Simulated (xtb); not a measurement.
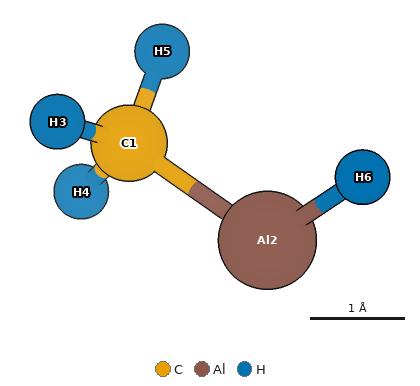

The starting structure (ball-and-stick view, seen at a tilt; atoms are numbered from 1 in the order of the input). Sticks mark near contacts. Bond lengths as drawn: Al–C 1.94 Å, Al–H 1.58 Å and C–H 1.10 to 1.16 Å.

**Geometry relaxation of CH$_{4}$Al (part 1 of 3)**

CH$_{4}$Al, multiplicity 2, computed with GFN1-xTB (xtb 6.7.1 later snapshot).

The input (geom.xyz)
```
6

C     -0.63410     0.77680    -1.10410
Al    -0.18830    -0.76120    -0.01250
H      0.11630     1.00850    -1.88050
H     -0.79860     1.72450    -0.46100
H     -1.61300     0.62240    -1.63510
H     -0.24610    -2.20150    -0.65610
```

Launched with:
```bash
xtb --uhf 1 --gfn 1 --opt -P 1 -- geom.xyz > xtb.out
```

The program's output
```
* xtb version 6.7.1
   ID    Z sym.   atoms
    1    6 C      1
    2   13 Al     2
    3    1 H      3-6

           -------------------------------------------------
          |                Calculation Setup                |
           -------------------------------------------------

          program call               : xtb --uhf 1 --gfn 1 --opt -P 1 -- geom.xyz
          coordinate file            : geom.xyz
          omp threads                :                     1

           -------------------------------------------------
          |                 G F N 1 - x T B                 |
           -------------------------------------------------

      * Hamiltonian:
        H0-scaling (s, p, d)           1.850000    2.250000    2.000000
        zeta-weighting                 0.000000
      * Dispersion:
        s8                             2.400000
        a1                             0.630000
        a2                             5.000000
        s9                             0.000000
      * Repulsion:
        kExp                           1.500000
        rExp                           1.000000
      * Coulomb:
        alpha                          2.000000
        third order                    atomic
        anisotropic                    false
      * Halogen bond correction:
        rad-scale                      1.300000
        damping                        0.440000

          ...................................................
          :                      SETUP                      :
          :.................................................:
          :  # basis functions                  22          :
          :  # atomic orbitals                  21          :
          :  # shells                           13          :
          :  # electrons                        11          :
          :  # halogen bonds                     0          :
          :  max. iterations                   250          :
          :  Hamiltonian                  GFN1-xTB          :
          :  restarted?                      false          :
          :  GBSA solvation                  false          :
          :  PC potential                    false          :
          :  electronic temp.          300.0000000     K    :
          :  accuracy                    1.0000000          :
          :  -> integral cutoff          0.2500000E+02      :
          :  -> integral neglect         0.1000000E-07      :
          :  -> SCF convergence          0.1000000E-05 Eh   :
          :  -> wf. convergence          0.2000000E-04 e    :
          :  Broyden damping             0.4000000          :
          :  net charge                          0          :
          :  unpaired electrons                  1          :
          ...................................................

 iter      E             dE          RMSdq      gap      omega  full diag
   1     -5.4936922 -0.549369E+01  0.618E+00    5.00       0.0  T
   2     -5.5111234 -0.174312E-01  0.398E+00    5.09       1.0  T
   3     -5.5113788 -0.255369E-03  0.533E-01    4.98       1.0  T
   4     -5.5116484 -0.269599E-03  0.125E-01    5.02       1.0  T
   5     -5.5116707 -0.223001E-04  0.103E-02    5.04       4.0  T
   6     -5.5116708 -0.175042E-06  0.394E-03    5.04      10.4  T
   7     -5.5116709 -0.530250E-07  0.279E-04    5.04     146.3  T
   8     -5.5116709 -0.154652E-09  0.828E-05    5.04     493.0  T
   9     -5.5116709 -0.101581E-10  0.333E-05    5.04    1224.7  T

   *** convergence criteria satisfied after 9 iterations ***

         #    Occupation            Energy/Eh            Energy/eV
      -------------------------------------------------------------
         1        2.0000           -0.6084896             -16.5578
         2        2.0000           -0.5097099             -13.8699
         3        2.0000           -0.5062084             -13.7746
         4        2.0000           -0.5013587             -13.6427
         5        2.0000           -0.4200342             -11.4297
         6        1.0000           -0.3148789              -8.5683 (HOMO)
         7                         -0.1298352              -3.5330 (LUMO)
         8                         -0.1199945              -3.2652
         9                         -0.1060107              -2.8847
        10                         -0.0991268              -2.6974
        11                         -0.0735171              -2.0005
       ...                                ...                  ...
        21                          1.0057984              27.3692
      -------------------------------------------------------------
                  HL-Gap            0.1850437 Eh            5.0353 eV
             Fermi-level           -0.2949068 Eh           -8.0248 eV

 SCC (total)                   0 d,  0 h,  0 min,  0.003 sec
 SCC setup                      ...        0 min,  0.000 sec (  2.043%)
 Dispersion                     ...        0 min,  0.000 sec (  0.930%)
 classical contributions        ...        0 min,  0.000 sec (  0.200%)
 integral evaluation            ...        0 min,  0.001 sec ( 21.929%)
 iterations                     ...        0 min,  0.001 sec ( 38.671%)
 molecular gradient             ...        0 min,  0.001 sec ( 31.867%)
 printout                       ...        0 min,  0.000 sec (  3.956%)

         :::::::::::::::::::::::::::::::::::::::::::::::::::::
         ::                     SUMMARY                     ::
         :::::::::::::::::::::::::::::::::::::::::::::::::::::
         :: total energy              -5.462312536722 Eh    ::
         :: gradient norm              0.081130363592 Eh/a0 ::
         :: HOMO-LUMO gap              5.035295440381 eV    ::
         ::.................................................::
         :: SCC energy                -5.511670888219 Eh    ::
         :: -> electrostatic           0.005186136751 Eh    ::
         :: repulsion energy           0.050468532122 Eh    ::
         :: dispersion energy         -0.001110180626 Eh    ::
         :: halogen bond corr.         0.000000000000 Eh    ::
         :: add. restraining           0.000000000000 Eh    ::
         :: total charge               0.000000000000 e     ::
         :::::::::::::::::::::::::::::::::::::::::::::::::::::

      -----------------------------------------------------------
     |                   =====================                   |
     |                        A N C O P T                        |
     |                   =====================                   |
     |               Approximate Normal Coordinate               |
     |                Rational Function Optimizer                |
      -----------------------------------------------------------

          ...................................................
          :                      SETUP                      :
          :.................................................:
          :   optimization level            normal          :
          :   max. optcycles                   200          :
          :   ANC micro-cycles                  20          :
          :   degrees of freedom                12          :
          :.................................................:
          :   RF solver                   davidson          :
          :   write xtbopt.log                true          :
          :   linear?                        false          :
          :   energy convergence         0.5000000E-05 Eh   :
          :   grad. convergence          0.1000000E-02 Eh/α :
          :   maximum RF displ.          1.0000000          :
          :   Hlow (freq-cutoff)         0.1000000E-01      :
          :   Hmax (freq-cutoff)         5.0000000          :
          :   S6 in model hess.         20.0000000          :
          ...................................................

generating ANC from exact Hessian ...
Using Lindh-Hessian (1995)
 Shifting diagonal of input Hessian by    7.8440791013882211E-003
 Lowest  eigenvalues of input Hessian
    0.000000    0.000000    0.000000    0.000000    0.000000    0.000000
    0.010000    0.013978    0.034217    0.041465    0.078100    0.084653
    0.094622    0.248463    0.368228    0.784280    0.888595    0.977255
 Highest eigenvalues
    0.094622    0.248463    0.368228    0.784280    0.888595    0.977255

........................................................................
.............................. CYCLE    1 ..............................
........................................................................

 iter      E             dE          RMSdq      gap      omega  full diag
   1     -5.5116709 -0.551167E+01  0.175E-07    5.04       0.0  T
   2     -5.5116709  0.355271E-14  0.733E-08    5.04  100000.0  T
   3     -5.5116709 -0.355271E-14  0.223E-08    5.04  100000.0  T
     SCC iter.                  ...        0 min,  0.000 sec
     gradient                   ...        0 min,  0.001 sec
 * total energy  :    -5.4623125 Eh     change       -0.3166356E-11 Eh
   gradient norm :     0.0811304 Eh/α   predicted     0.0000000E+00 (-100.00%)
   displ. norm   :     0.3287045 α      lambda       -0.1662076E-01
   maximum displ.:     0.2151536 α      in ANC's #2, #6, #8, ...

........................................................................
.............................. CYCLE    2 ..............................
........................................................................

 iter      E             dE          RMSdq      gap      omega  full diag
   1     -5.5221196 -0.552212E+01  0.320E-01    5.57       0.0  T
   2     -5.5221711 -0.514419E-04  0.187E-01    5.56       1.0  T
   3     -5.5221710  0.105249E-06  0.471E-02    5.55       1.0  T
   4     -5.5221738 -0.285439E-05  0.871E-03    5.55       4.7  T
   5     -5.5221740 -0.148507E-06  0.796E-04    5.55      51.3  T
   6     -5.5221740 -0.854588E-09  0.364E-05    5.55    1120.1  T
   7     -5.5221740 -0.329958E-11  0.591E-06    5.55    6911.6  T
     SCC iter.                  ...        0 min,  0.001 sec
     gradient                   ...        0 min,  0.001 sec
 * total energy  :    -5.4728914 Eh     change       -0.1057885E-01 Eh
   gradient norm :     0.0338721 Eh/α   predicted    -0.9208283E-02 ( -12.96%)
   displ. norm   :     0.1905973 α      lambda       -0.3888686E-02
   maximum displ.:     0.1524008 α      in ANC's #3, #8, #10, ...

........................................................................
.............................. CYCLE    3 ..............................
........................................................................

 iter      E             dE          RMSdq      gap      omega  full diag
   1     -5.5262460 -0.552625E+01  0.197E-01    5.61       0.0  T
   2     -5.5262694 -0.234112E-04  0.122E-01    5.61       1.0  T
   3     -5.5262687  0.752773E-06  0.408E-02    5.60       1.0  T
   4     -5.5262718 -0.312936E-05  0.360E-03    5.61      11.3  T
   5     -5.5262718 -0.225569E-07  0.694E-04    5.61      58.8  T
   6     -5.5262718 -0.811327E-09  0.249E-05    5.61    1638.8  T
   7     -5.5262718 -0.470735E-12  0.926E-06    5.61    4407.9  T
     SCC iter.                  ...        0 min,  0.001 sec
     gradient                   ...        0 min,  0.001 sec
 * total energy  :    -5.4754341 Eh     change       -0.2542752E-02 Eh
   gradient norm :     0.0106585 Eh/α   predicted    -0.2014976E-02 ( -20.76%)
   displ. norm   :     0.1688336 α      lambda       -0.9684299E-03
   maximum displ.:     0.1508140 α      in ANC's #3, #8, #2, ...

........................................................................
.............................. CYCLE    4 ..............................
........................................................................

 iter      E             dE          RMSdq      gap      omega  full diag
   1     -5.5257287 -0.552573E+01  0.102E-01    5.62       0.0  T
   2     -5.5257334 -0.467600E-05  0.604E-02    5.62       1.0  T
   3     -5.5257330  0.369312E-06  0.225E-02    5.62       1.8  T
   4     -5.5257340 -0.997428E-06  0.574E-04    5.62      71.1  T
   5     -5.5257340 -0.758806E-09  0.145E-05    5.62    2811.4  T
   6     -5.5257340 -0.427214E-12  0.264E-06    5.62   15477.8  T
     SCC iter.                  ...        0 min,  0.000 sec
     gradient                   ...        0 min,  0.001 sec
 * total energy  :    -5.4760392 Eh     change       -0.6050376E-03 Eh
   gradient norm :     0.0052657 Eh/α   predicted    -0.4980199E-03 ( -17.69%)
   displ. norm   :     0.0834968 α      lambda       -0.1612658E-03
   maximum displ.:     0.0685029 α      in ANC's #3, #2, #1, ...

........................................................................
.............................. CYCLE    5 ..............................
........................................................................

 iter      E             dE          RMSdq      gap      omega  full diag
   1     -5.5258084 -0.552581E+01  0.275E-02    5.62       0.0  T
   2     -5.5258085 -0.382152E-07  0.165E-02    5.63       2.5  T
   3     -5.5258085  0.526565E-08  0.128E-03    5.63      31.9  T
   4     -5.5258085 -0.792063E-08  0.261E-04    5.63     156.3  T
   5     -5.5258085 -0.313315E-09  0.328E-05    5.63    1245.6  T
   6     -5.5258085 -0.236611E-11  0.931E-07    5.63   43846.4  T
     SCC iter.                  ...        0 min,  0.000 sec
     gradient                   ...        0 min,  0.001 sec
 * total energy  :    -5.4761446 Eh     change       -0.1054243E-03 Eh
   gradient norm :     0.0031035 Eh/α   predicted    -0.8119397E-04 ( -22.98%)
   displ. norm   :     0.0668322 α      lambda       -0.6681855E-04
   maximum displ.:     0.0477970 α      in ANC's #2, #3, #1, ...

........................................................................
.............................. CYCLE    6 ..............................
........................................................................

 iter      E             dE          RMSdq      gap      omega  full diag
   1     -5.5260091 -0.552601E+01  0.791E-03    5.63       0.0  T
   2     -5.5260093 -0.166791E-06  0.470E-03    5.63       8.7  T
   3     -5.5260093 -0.192817E-07  0.228E-03    5.63      17.9  T
   4     -5.5260093 -0.212851E-08  0.428E-04    5.63      95.4  T
   5     -5.5260093 -0.133859E-09  0.712E-05    5.63     573.7  T
   6     -5.5260093 -0.718980E-11  0.240E-06    5.63   17019.8  T
     SCC iter.                  ...        0 min,  0.000 sec
     gradient                   ...        0 min,  0.001 sec
 * total energy  :    -5.4761956 Eh     change       -0.5100642E-04 Eh
   gradient norm :     0.0022489 Eh/α   predicted    -0.3356034E-04 ( -34.20%)
   displ. norm   :     0.1073796 α      lambda       -0.7975117E-04
   maximum displ.:     0.0834160 α      in ANC's #2, #1, #3, ...

........................................................................
.............................. CYCLE    7 ..............................
........................................................................

 iter      E             dE          RMSdq      gap      omega  full diag
   1     -5.5263674 -0.552637E+01  0.188E-02    5.63       0.0  T
   2     -5.5263678 -0.464530E-06  0.107E-02    5.64       3.8  T
   3     -5.5263679 -0.304282E-07  0.502E-03    5.64       8.1  T
   4     -5.5263679 -0.284327E-07  0.726E-04    5.64      56.2  T
   5     -5.5263679 -0.592705E-09  0.134E-04    5.64     304.3  T
   6     -5.5263679 -0.247988E-10  0.421E-06    5.64    9699.1  T
     SCC iter.                  ...        0 min,  0.000 sec
     gradient                   ...        0 min,  0.001 sec
 * total energy  :    -5.4762509 Eh     change       -0.5529276E-04 Eh
   gradient norm :     0.0021470 Eh/α   predicted    -0.4033456E-04 ( -27.05%)
   displ. norm   :     0.0842389 α      lambda       -0.4036510E-04
   maximum displ.:     0.0625418 α      in ANC's #2, #1, #8, ...

........................................................................
.............................. CYCLE    8 ..............................
........................................................................

 iter      E             dE          RMSdq      gap      omega  full diag
   1     -5.5265989 -0.552660E+01  0.218E-02    5.64       0.0  T
   2     -5.5265992 -0.357447E-06  0.124E-02    5.64       3.3  T
   3     -5.5265992  0.649250E-10  0.541E-03    5.64       7.6  T
   4     -5.5265993 -0.465964E-07  0.545E-04    5.64      74.9  T
   5     -5.5265993 -0.491367E-09  0.114E-04    5.64     358.4  T
   6     -5.5265993 -0.176188E-10  0.340E-06    5.64   12024.1  T
     SCC iter.                  ...        0 min,  0.000 sec
     gradient                   ...        0 min,  0.001 sec
 * total energy  :    -5.4762783 Eh     change       -0.2736061E-04 Eh
   gradient norm :     0.0017569 Eh/α   predicted    -0.2032442E-04 ( -25.72%)
   displ. norm   :     0.0735141 α      lambda       -0.1575308E-04
   maximum displ.:     0.0559984 α      in ANC's #1, #2, #8, ...
```

Timing: the xtb run behind this (6 atoms in its input) needed 0.05 s on one thread of Arm Neoverse V1. The host was shared, so the time is rough.
